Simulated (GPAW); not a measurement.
# Ta2N(OH)2 MXene monolayer in an electric field

Aim: the dipole that a field along the normal induces in Ta2N(OH)2 MXene monolayer.

Method: GPAW, PAW setups; layer in a repeated cell with vacuum, relaxation of atoms and in-plane cell, in the first sound run; inputs show where later runs differ, in GPAW 26.7.0.

**1. Starting point**

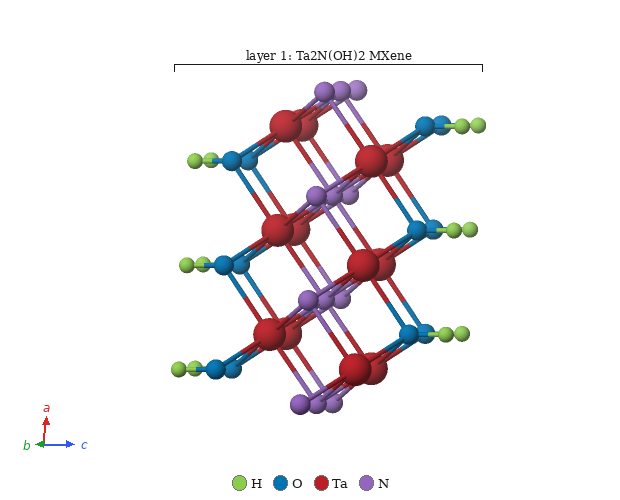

Start, viewed from the side, with the c axis across the page; hydrogen green, oxygen blue, tantalum red, nitrogen purple. 3×2×1 cells are drawn. Some periodic images of atoms are drawn too.

The cell holds 7 atoms: 2 H, 2 O, 2 Ta and 1 N. Cell: a = 3.155 Å, b = 3.155 Å, c = 22.882 Å, α = 90.0°, β = 90.0°, γ = 120.0°. Vacuum lies along c.

**2. Relaxation**

The atoms are relaxed first, since the surface dipole, and with it the work function, follows the positions of the outer layers.

run.py reads:

```python
import json
import numpy as np
from ase import Atoms
from ase.filters import FrechetCellFilter
from ase.optimize import BFGS
from gpaw import GPAW, PW

slab = Atoms(
    ['H', 'O', 'Ta', 'N', 'Ta', 'O', 'H'],
    positions=[
        [-0.00000, 1.82130, 8.00000],
        [-0.00000, 1.82130, 8.98000],
        [1.57729, 0.91065, 10.19613],
        [0.00000, 0.00000, 11.44084],
        [-0.00000, 1.82130, 12.68556],
        [1.57729, 0.91065, 13.90169],
        [1.57729, 0.91065, 14.88169]],
    cell=[[3.15458, 0.0, 0.0], [-1.57729, 2.73195, 0.0], [0.0, 0.0, 22.8817]],
    pbc=[True, True, True])

slab.calc = GPAW(mode=PW(600), xc='PBE', kpts={'size': (12, 12, 1), 'gamma': True},
                 occupations={'name': 'fermi-dirac', 'width': 0.05}, nbands='160%',
                 convergence={'density': 1e-05}, maxiter=200,
                 symmetry={'tolerance': 1e-3}, txt='slab.txt')
result = {}
# The in-plane cell is free; stress needs a cell that repeats along all three vectors
path = []
opt = BFGS(FrechetCellFilter(slab, mask=[1, 1, 0, 0, 0, 1]), maxstep=0.2)
opt.attach(lambda: path.append((slab.get_potential_energy(), slab.positions.tolist(), slab.get_forces().tolist())))
result['relaxed'] = bool(opt.run(fmax=0.02, steps=45))
result['path'] = path
result['cell'] = slab.cell.tolist()
print('in-plane lattice', slab.cell.cellpar().round(4)[[0, 1, 5]])
energy = slab.get_potential_energy()
fermi = slab.calc.get_fermi_level()
v = slab.calc.get_electrostatic_potential().mean((0, 1)) - fermi
n = slab.calc.get_pseudo_density().mean((0, 1))
L = slab.cell[2, 2]
z = np.arange(len(v)) * L / len(v)
low, high = slab.positions[:, 2].min(), slab.positions[:, 2].max()
below, above = np.interp([low - 5.8, high + 5.8], z, v)
slopes = [np.interp(x, z, np.gradient(v, z)) for x in (low - 5.8, high + 5.8)]
eps = np.array([[slab.calc.get_eigenvalues(k, s) for k in range(len(slab.calc.get_ibz_k_points()))]
                for s in range(slab.calc.get_number_of_spins())]) - fermi
top, bottom = eps[eps < 0].max(), eps[eps > 0].min()
dipole = slab.get_dipole_moment()[2]
print(f'energy {energy:.4f} eV, Fermi level {fermi:.4f} eV, dipole {dipole:.5f} e A')
print(f'potential 5.8 A off the faces, from the Fermi level: lower {below:.4f} eV, upper {above:.4f} eV')
print(f'slope of the potential there: lower {slopes[0]:.5f}, upper {slopes[1]:.5f} eV/A')
print(f'nearest levels on the mesh: {top:.4f} and {bottom:.4f} eV')
print('magnetic moment', round(slab.get_magnetic_moment(), 3))
result.update(energy=energy, fermi=fermi, dipole=dipole, below=below, above=above, slopes=slopes, edges=[top, bottom],
              z=z.tolist(), v=v.tolist(), n=n.tolist(), positions=slab.positions.tolist(),
              forces=slab.get_forces(apply_constraint=False).tolist(), moments=slab.get_magnetic_moments().tolist())
json.dump(result, open('result.json', 'w'))
```

On the command line:

```sh
OMP_NUM_THREADS=1 OPENBLAS_NUM_THREADS=1 python run.py
```

The log of the run:

```text
Step          Energy          fmax
BFGS:    0      -51.129405        2.862699
BFGS:    1      -51.360655        2.071950
BFGS:    2      -51.649586        0.608683
BFGS:    3      -51.661478        0.475592
BFGS:    4      -51.668245        0.176998
BFGS:    5      -51.675279        0.188970
BFGS:    6      -51.707572        0.449304
BFGS:    7      -51.752056        0.741213
BFGS:    8      -51.797461        0.606556
BFGS:    9      -51.825355        0.132428
BFGS:   10      -51.826663        0.020619
BFGS:   11      -51.826689        0.018369
in-plane lattice [  3.2129   3.2129 120.    ]
energy -51.8186 eV, Fermi level 1.7920 eV, dipole -0.00022 e A
potential 5.8 A off the faces, from the Fermi level: lower 2.8392 eV, upper 2.8399 eV
slope of the potential there: lower -0.00137, upper 0.00104 eV/A
nearest levels on the mesh: -0.0445 and 0.0747 eV
magnetic moment 0.0
```

Elapsed: 11 min, on 1 thread of AMD EPYC 9B14 (Zen 4), shared host; peak memory 0.68 GiB.

Numbers from this step:

* dipole along the normal: -2.22e-4 e·Å
* levels nearest the Fermi level on the mesh: -0.04446, 0.07466 eV from the Fermi level

The electrostatic potential energy of an electron (without an applied field's), less the Fermi level, planar mean oscillates, so the rows of the table below give means over windows of 1.61 Å about each position, cut where the curve ends. Its maxima inside the range that stand out by 2 % of the span (Å: eV): 8.4: -0.731, 9.5: -7.67, 11.1: -13.3, 11.8: -13.3, 13.4: -7.67, 14.5: -0.728. Its minima: 8.1: -1.48, 9.1: -11.1, 10.4: -24.2, 11.4: -16.8, 12.5: -24.2, 13.8: -11.1, 14.8: -1.47.

Table of electrostatic potential energy of an electron (without an applied field's), less the Fermi level, planar mean by z; means over each step:

| z (Å) | electrostatic potential energy of an electron (without an applied field's), less the Fermi level, planar mean (eV) |
| --- | --- |
| 0.81 | 2.84 |
| 2.42 | 2.84 |
| 4.02 | 2.83 |
| 5.63 | 2.66 |
| 7.24 | 1.10 |
| 8.85 | -5.62 |
| 10.46 | -17.7 |
| 12.07 | -18.3 |
| 13.68 | -8.13 |
| 15.29 | 0.385 |
| 16.90 | 2.55 |
| 18.51 | 2.82 |
| 20.12 | 2.84 |
| 21.73 | 2.84 |

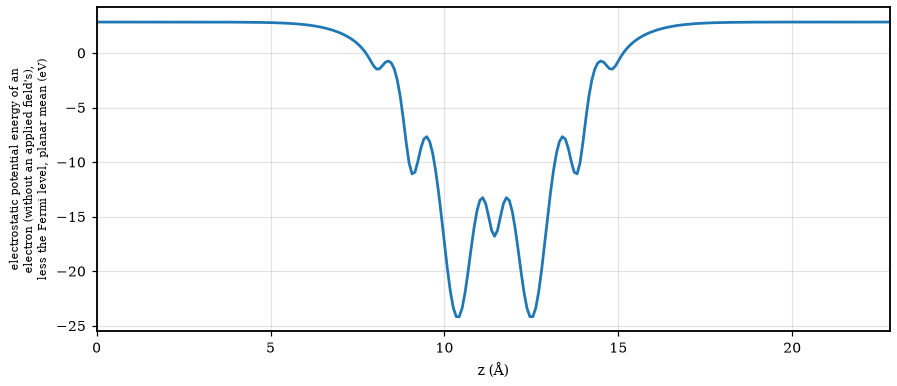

Electrostatic potential energy of an electron (without an applied field's), less the Fermi level, planar mean, plotted against z.

The pseudo valence density, planar mean oscillates, so the rows of the table below give means over windows of 1.19 Å about each position, cut where the curve ends. Its maxima inside the range that stand out by 2 % of the span (Å: e/Å³): 9.2: 0.854, 10.3: 1.33, 11.4: 0.832, 12.5: 1.33, 13.7: 0.854. Its minima: 9.7: 0.500, 11.0: 0.777, 11.9: 0.777, 13.2: 0.500.

Table of pseudo valence density, planar mean by z; means over each step:

| z (Å) | pseudo valence density, planar mean (e/Å³) |
| --- | --- |
| 2.97 | 3.2e-5 |
| 4.17 | 2.2e-4 |
| 5.35 | 0.00130 |
| 6.54 | 0.00609 |
| 7.73 | 0.0779 |
| 8.93 | 0.591 |
| 10.12 | 0.925 |
| 11.30 | 0.827 |
| 12.49 | 1.00 |
| 13.69 | 0.646 |
| 14.88 | 0.141 |
| 16.06 | 0.00928 |
| 17.25 | 0.00188 |
| 18.44 | 3.4e-4 |
| 19.63 | 5.1e-5 |

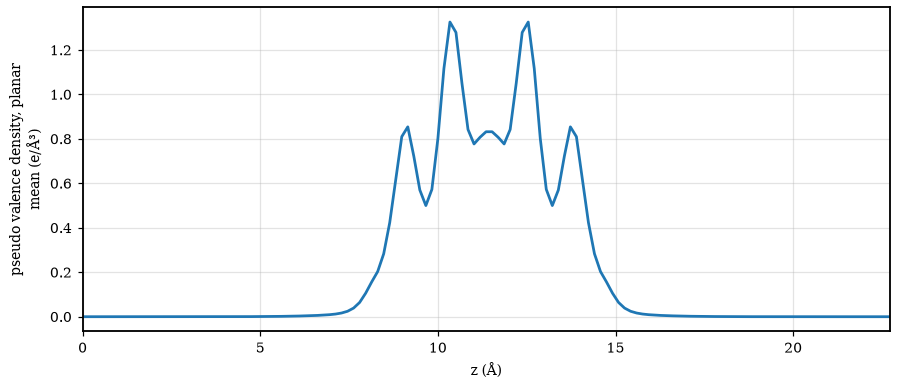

Pseudo valence density, planar mean, plotted against z.

The relaxation lowered the energy of the cell by 0.704 eV (energies extrapolated to zero smearing; the optimiser's log prints free energies). The largest force left on a free atom is 0.012 eV/Å.

**3. Plane waves, PBE**

With the geometry fixed, the planar mean of the potential gives the vacuum level on each side.

This step: GPAW, PAW setups; slab in vacuum (GPAW 26.7.0).

The cell differs from the one that the last finished run ended in (c 22.882 → 22.720 Å).

run.py reads:

```python
import json
import numpy as np
from ase import Atoms
from gpaw import GPAW, PW

slab = Atoms(
    ['H', 'O', 'Ta', 'N', 'Ta', 'O', 'H'],
    positions=[
        [-0.00000, 1.85495, 8.00000],
        [-0.00000, 1.85495, 8.98729],
        [1.60643, 0.92747, 10.29964],
        [0.00000, 0.00000, 11.36012],
        [-0.00000, 1.85495, 12.42061],
        [1.60643, 0.92747, 13.73297],
        [1.60643, 0.92747, 14.72026]],
    cell=[[3.21286, 0.0, 0.0], [-1.60643, 2.78242, 0.0], [0.0, 0.0, 22.7203]],
    pbc=[True, True, False])

slab.calc = GPAW(mode=PW(500), xc='PBE', kpts={'size': (12, 12, 1), 'gamma': True},
                 occupations={'name': 'fermi-dirac', 'width': 0.05}, nbands='160%',
                 convergence={'density': 1e-05}, maxiter=200,
                 poissonsolver={'dipolelayer': 'xy'},
                 symmetry={'tolerance': 1e-3}, txt='slab.txt')
result = {}
energy = slab.get_potential_energy()
fermi = slab.calc.get_fermi_level()
v = slab.calc.get_electrostatic_potential().mean((0, 1)) - fermi
n = slab.calc.get_pseudo_density().mean((0, 1))
L = slab.cell[2, 2]
z = np.arange(len(v)) * L / len(v)
low, high = slab.positions[:, 2].min(), slab.positions[:, 2].max()
below, above = np.interp([low - 5.8, high + 5.8], z, v)
slopes = [np.interp(x, z, np.gradient(v, z)) for x in (low - 5.8, high + 5.8)]
eps = np.array([[slab.calc.get_eigenvalues(k, s) for k in range(len(slab.calc.get_ibz_k_points()))]
                for s in range(slab.calc.get_number_of_spins())]) - fermi
top, bottom = eps[eps < 0].max(), eps[eps > 0].min()
dipole = slab.get_dipole_moment()[2]
print(f'energy {energy:.4f} eV, Fermi level {fermi:.4f} eV, dipole {dipole:.5f} e A')
print(f'potential 5.8 A off the faces, from the Fermi level: lower {below:.4f} eV, upper {above:.4f} eV')
print(f'slope of the potential there: lower {slopes[0]:.5f}, upper {slopes[1]:.5f} eV/A')
print(f'nearest levels on the mesh: {top:.4f} and {bottom:.4f} eV')
print('magnetic moment', round(slab.get_magnetic_moment(), 3))
result.update(energy=energy, fermi=fermi, dipole=dipole, below=below, above=above, slopes=slopes, edges=[top, bottom],
              z=z.tolist(), v=v.tolist(), n=n.tolist(), positions=slab.positions.tolist(),
              forces=slab.get_forces(apply_constraint=False).tolist(), moments=slab.get_magnetic_moments().tolist())
json.dump(result, open('result.json', 'w'))
```

The log of the run:

```text
energy -50.6914 eV, Fermi level 1.8216 eV, dipole -0.00080 e A
potential 5.8 A off the faces, from the Fermi level: lower 2.8405 eV, upper 2.8561 eV
slope of the potential there: lower -0.00172, upper 0.00172 eV/A
nearest levels on the mesh: -0.0445 and 0.0761 eV
magnetic moment 0.0
```

Wall time 60 s (1 thread); peak memory 0.29 GiB.

Numbers from this step:

```
dipole along the normal                    : -7.99e-4 e·Å
levels nearest the Fermi level on the mesh : -0.04452, 0.07605 eV from the Fermi level
upper work function                        : 2.856 eV
lower work function                        : 2.841 eV
```

The electrostatic potential energy of an electron (without an applied field's), less the Fermi level, planar mean oscillates, so the rows of the table below give means over windows of 1.61 Å about each position, cut where the curve ends. Its maxima inside the range that stand out by 2 % of the span (Å: eV): 8.3: -0.754, 9.4: -7.69, 11.0: -13.3, 11.7: -13.3, 13.3: -7.68, 14.4: -0.739. Its minima: 8.0: -1.46, 9.0: -11.1, 10.3: -24.3, 11.4: -16.8, 12.4: -24.2, 13.7: -11.1, 14.7: -1.44.

The electrostatic potential energy of an electron (without an applied field's), less the Fermi level, planar mean by z; means over each step:

| z (Å) | electrostatic potential energy of an electron (without an applied field's), less the Fermi level, planar mean (eV) |
| --- | --- |
| 0.81 | 2.84 |
| 2.42 | 2.84 |
| 4.02 | 2.82 |
| 5.63 | 2.64 |
| 7.24 | 0.907 |
| 8.85 | -6.06 |
| 10.46 | -18.0 |
| 12.07 | -18.4 |
| 13.68 | -7.36 |
| 15.29 | 0.543 |
| 16.90 | 2.60 |
| 18.51 | 2.83 |
| 20.12 | 2.85 |
| 21.73 | 2.86 |

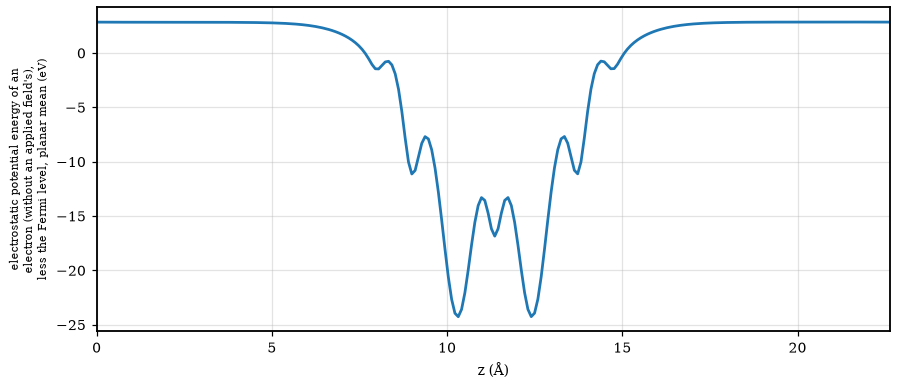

Electrostatic potential energy of an electron (without an applied field's), less the Fermi level, planar mean, plotted against z.

The pseudo valence density, planar mean oscillates, so the rows of the table below give means over windows of 1.14 Å about each position, cut where the curve ends. Its maxima inside the range that stand out by 2 % of the span (Å: e/Å³): 9.1: 0.845, 10.2: 1.30, 11.4: 0.831, 12.5: 1.30, 13.6: 0.845. Its minima: 9.7: 0.512, 11.0: 0.783, 11.7: 0.783, 13.1: 0.512.

The pseudo valence density, planar mean by z; means over each step:

| z (Å) | pseudo valence density, planar mean (e/Å³) |
| --- | --- |
| 2.85 | 3.1e-5 |
| 3.99 | 1.9e-4 |
| 5.13 | 0.00106 |
| 6.27 | 0.00467 |
| 7.41 | 0.0426 |
| 8.55 | 0.464 |
| 9.69 | 0.769 |
| 10.83 | 0.956 |
| 11.97 | 0.983 |
| 13.11 | 0.739 |
| 14.25 | 0.416 |
| 15.39 | 0.0349 |
| 16.53 | 0.00423 |
| 17.67 | 9.5e-4 |
| 18.81 | 1.7e-4 |
| 19.95 | 2.7e-5 |

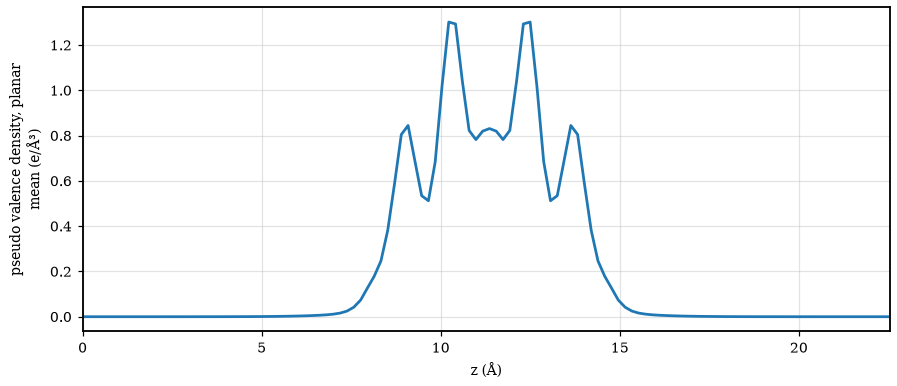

Pseudo valence density, planar mean, plotted against z.

Force by atom:

| atom | x (eV/Å) | y (eV/Å) | z (eV/Å) | size |
| --- | --- | --- | --- | --- |
| H1 | 0.000 | 0.000 | -0.111 | 0.111 |
| O2 | 0.000 | 0.000 | 0.047 | 0.047 |
| Ta3 | 0.000 | 0.000 | -0.010 | 0.010 |
| N4 | 0.000 | 0.000 | 0.000 | 0.000 |
| Ta5 | 0.000 | 0.000 | 0.010 | 0.010 |
| O6 | 0.000 | 0.000 | -0.047 | 0.047 |
| H7 | 0.000 | 0.000 | 0.111 | 0.111 |

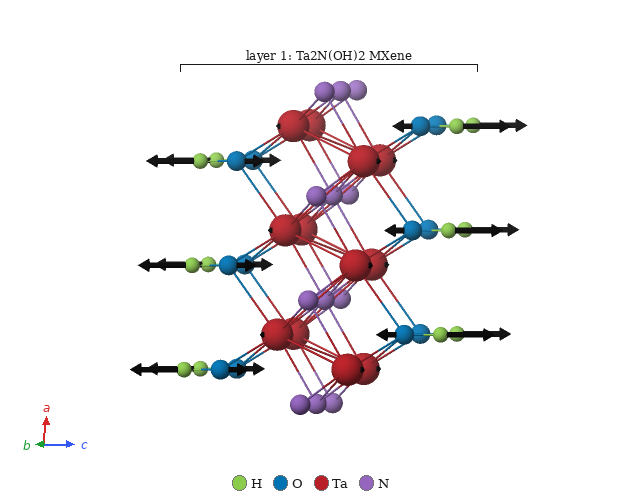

Force as arrows, the longest 0.111 eV/Å. 3×2×1 cells are drawn. Some periodic images of atoms are drawn too.

The potential is flat to 0.002 eV/Å where it is read, so the vacuum is wide enough.

**4. Field on**

A uniform field along the normal polarises the slab; the atoms stay fixed, so this is the electronic response alone.

Changes to run.py since step 3:

```diff
@@ -4,2 +4,3 @@
 from gpaw import GPAW, PW
+from gpaw.external import ConstantElectricField
 
@@ -22,2 +23,3 @@
                  poissonsolver={'dipolelayer': 'xy'},
+                 external=ConstantElectricField(-0.2, [0, 0, 1]),
                  symmetry={'tolerance': 1e-3}, txt='slab.txt')
```

The log of the run:

```text
energy -50.7027 eV, Fermi level 1.8122 eV, dipole -0.11320 e A
potential 5.8 A off the faces, from the Fermi level: lower 1.7250 eV, upper 4.0153 eV
slope of the potential there: lower -0.00127, upper 0.00302 eV/A
nearest levels on the mesh: -0.0293 and 0.0749 eV
magnetic moment 0.0
```

Wall time 3.5 min (1 thread); peak memory 0.63 GiB.

Numbers from this step:

```yaml
dipole_along_the_normal: -0.1132 e·Å
levels_nearest_the_fermi_level_on_the_mesh: -0.02928, 0.07491 eV from the Fermi level
potential_below_the_slab_the_applied_field_s_own_ramp_left_out: 1.725 eV from the Fermi level
potential_above_the_slab_the_applied_field_s_own_ramp_left_out: 4.015 eV from the Fermi level
```

The electrostatic potential energy of an electron (without an applied field's), less the Fermi level, planar mean oscillates, so the rows of the table below give means over windows of 1.61 Å about each position, cut where the curve ends. Its maxima inside the range that stand out by 2 % of the span (Å: eV): 8.3: -1.39, 9.4: -8.09, 11.0: -13.4, 11.7: -13.2, 13.3: -7.28, 14.4: -0.114, 22.2: 4.02. Its minima: 8.0: -2.16, 9.0: -11.6, 10.3: -24.5, 11.4: -16.8, 12.4: -24.0, 13.7: -10.6, 14.7: -0.753.

The electrostatic potential energy of an electron (without an applied field's), less the Fermi level, planar mean by z; means over each step:

| z (Å) | electrostatic potential energy of an electron (without an applied field's), less the Fermi level, planar mean (eV) |
| --- | --- |
| 0.81 | 1.86 |
| 2.42 | 1.72 |
| 4.02 | 1.71 |
| 5.63 | 1.58 |
| 7.24 | 0.0412 |
| 8.85 | -6.57 |
| 10.46 | -18.2 |
| 12.07 | -18.2 |
| 13.68 | -6.88 |
| 15.29 | 1.37 |
| 16.90 | 3.66 |
| 18.51 | 3.98 |
| 20.12 | 4.01 |
| 21.73 | 3.98 |

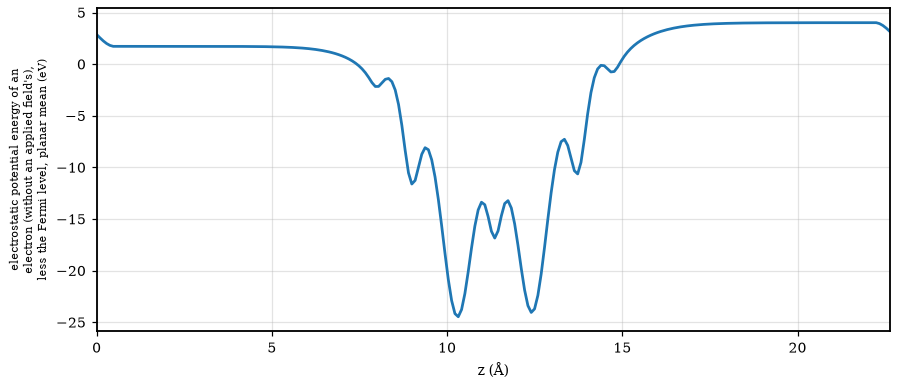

Electrostatic potential energy of an electron (without an applied field's), less the Fermi level, planar mean against z.

Force by atom:

| atom | x (eV/Å) | y (eV/Å) | z (eV/Å) | size |
| --- | --- | --- | --- | --- |
| H1 | 0.000 | 0.000 | -0.081 | 0.081 |
| O2 | 0.000 | 0.000 | -0.001 | 0.001 |
| Ta3 | 0.000 | 0.000 | 0.020 | 0.020 |
| N4 | 0.000 | 0.000 | -0.012 | 0.012 |
| Ta5 | 0.000 | 0.000 | 0.031 | 0.031 |
| O6 | 0.000 | 0.000 | -0.085 | 0.085 |
| H7 | 0.000 | 0.000 | 0.135 | 0.135 |

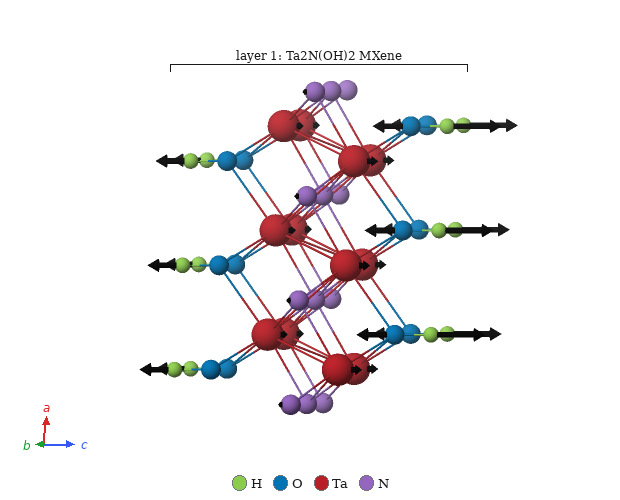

Force as arrows, the longest 0.135 eV/Å. 3×2×1 cells are drawn. Some periodic images of atoms are drawn too.

The dipole is now -0.113 e Å, against -8.0e-4 in the run without a field.

(Part 1 of 2 ends here.)

[Logs are printed without paths, hosts, clocks, repeated set-up lines and the standing remarks that a program may print on its own settings, such as how far it seeks lower states.]

[Hosts, paths, dates, database ids (printed as entryN), source tags and the programs' standing remarks are cut or masked in the printed files.]
